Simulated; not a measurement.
```json
{"atom": "N", "x (Å)": "-0.2814", "y (Å)": "0.6010", "z (Å)": "-1.0552"}
{"atom": "C", "x (Å)": "0.3149", "y (Å)": "0.3559", "z (Å)": "0.2725"}
{"atom": "Zn", "x (Å)": "0.1324", "y (Å)": "-1.5508", "z (Å)": "0.7569"}
{"atom": "H", "x (Å)": "-1.2848", "y (Å)": "0.4695", "z (Å)": "-1.0360"}
{"atom": "H", "x (Å)": "-0.1223", "y (Å)": "1.5565", "z (Å)": "-1.3588"}
{"atom": "H", "x (Å)": "-0.0531", "y (Å)": "1.0231", "z (Å)": "1.0644"}
{"atom": "H", "x (Å)": "1.3916", "y (Å)": "0.5391", "z (Å)": "0.1976"}
{"atom": "H", "x (Å)": "-0.0052", "y (Å)": "-3.0514", "z (Å)": "1.1029"}
```

Computed with an electronic-structure code, RKS B3LYP-D4/def2-TZVP.

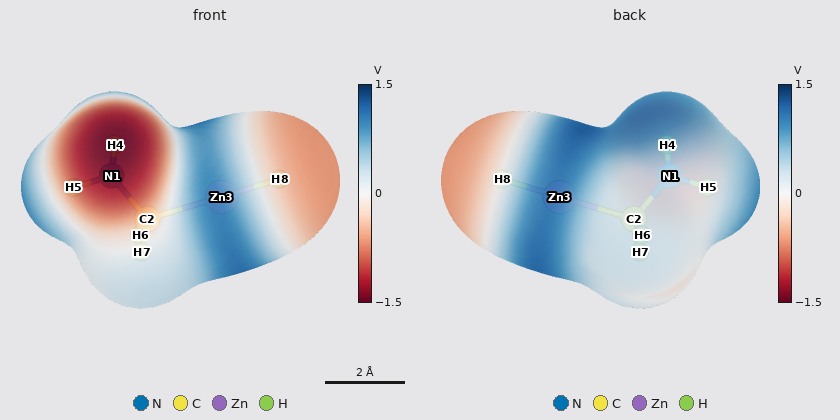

CH5NZn. The electrostatic potential painted on the density surface at 0.001 e/bohr³, seen from the front and from behind; the colour scale runs from red (negative) to blue (positive).

> Describe the electrostatic potential map.

The most negative region (about −1.4 V) lies over N1, the most positive (about +1.2 V) over Zn3. N1 is a likely acceptor of a hydrogen bond.

Run time: the B3LYP-D4/def2-TZVP relaxation behind this (8 atoms in its input) took 22 s of wall time on 2 threads of Intel Xeon 6975P-C (Granite Rapids), with a peak memory of 0.33 GiB. The host was shared, so the time is rough. The program was a development build.
